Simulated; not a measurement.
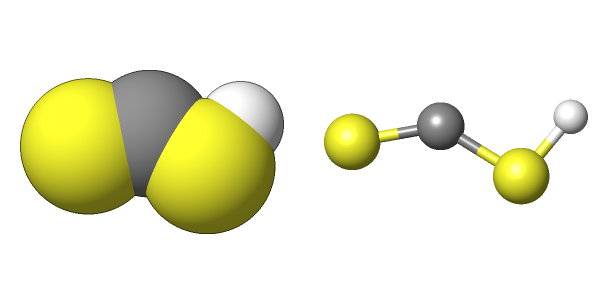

Both panels show the same species. Colours: sulfur yellow, carbon grey, hydrogen white.

The species is neutral and a spin doublet.

Question: Count the atoms of each element.

Answer: CHS₂, 4 atoms: 1 carbon, 1 hydrogen and 2 sulfur.

Question: Write the SMILES.

Answer: S=[C]S

More results for the same structure follow; atom numbers are the same in all pictures, views and colours differ. The computed structure is the end point of a PBE0-D4/def2-TZVP optimisation. No frequency run is at hand to confirm it as a minimum.

Shape

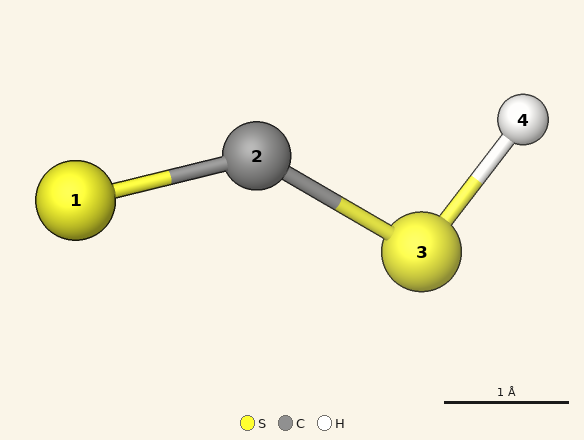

The atoms are numbered. No frequency run is at hand to confirm it as a minimum.

Estimate the angles S1–C2–S3, C2–S3–H4.

```
   angle  degrees
S1–C2–S3    138.2
C2–S3–H4     97.7
```

Dipole moment

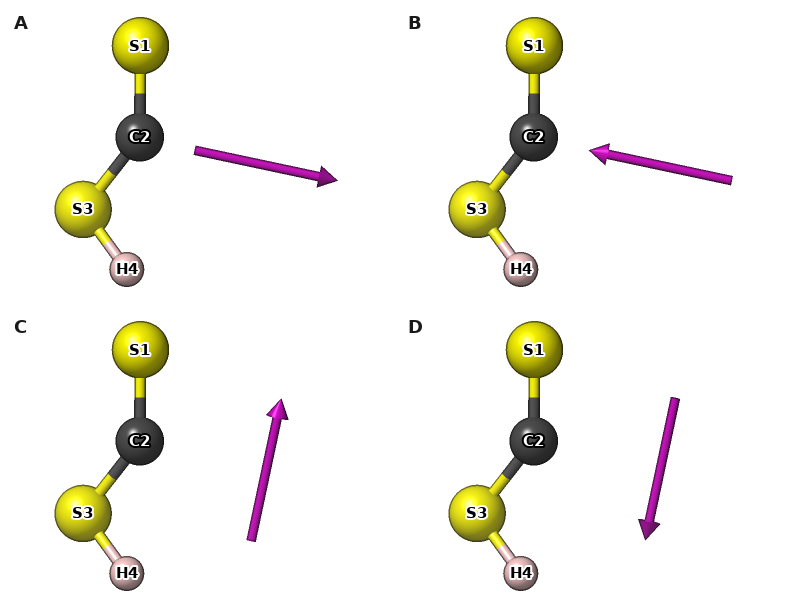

The same molecule four times, each with an arrow. No frequency run is at hand to confirm it as a minimum. Properties computed with UKS PBE0-D4/def2-TZVP.

Question: Which arrow points along the dipole moment, from the negative to the positive end?

Answer: D. The dipole moment is 1.85 D; it points from the side of S1 to the side of H4 (the outermost atoms at the two ends).

Electronic properties

No frequency run is at hand to confirm it as a minimum. Method: UHF-CCSD(T), frozen core/def2-TZVPP.

Question: What is the T1 diagnostic?

Answer: 0.025.

Question: What is the ⟨S²⟩ of the determinant?

Answer: 0.794.

Charges

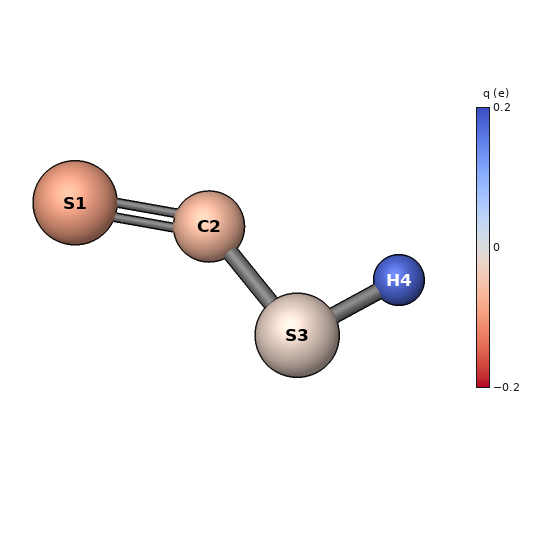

Atoms are coloured by their Mulliken charges. No frequency run is at hand to confirm it as a minimum. Properties computed with UKS PBE0-D4/def2-TZVP.

Question: Which atom carries the highest charge (most positive or least negative)?

Answer: H4 (0.17 e).

Question: And the lowest?

Answer: S1 (−0.09 e).

Give the Mulliken charges atom by atom.

```tsv
atom	value (e)
S1	−0.09
C2	−0.06
S3	−0.02
H4	0.17
```

Mulliken values depend strongly on the basis set and can even reverse the polarity of a bond.

Wall time of the runs with 4 atoms in the input: PBE0-D4/def2-TZVP relaxation, 18 s; CCSD(T)/def2-TZVPP, 26 s. They ran on 2 threads of Arm Neoverse V2. Launch command: `dft run in.yaml --threads 2 --pin off --events-out ev --progress --plain --max-ram 4352MiB`. This isn't a like-for-like benchmark. The hosts were shared with other jobs. The program was a development build.
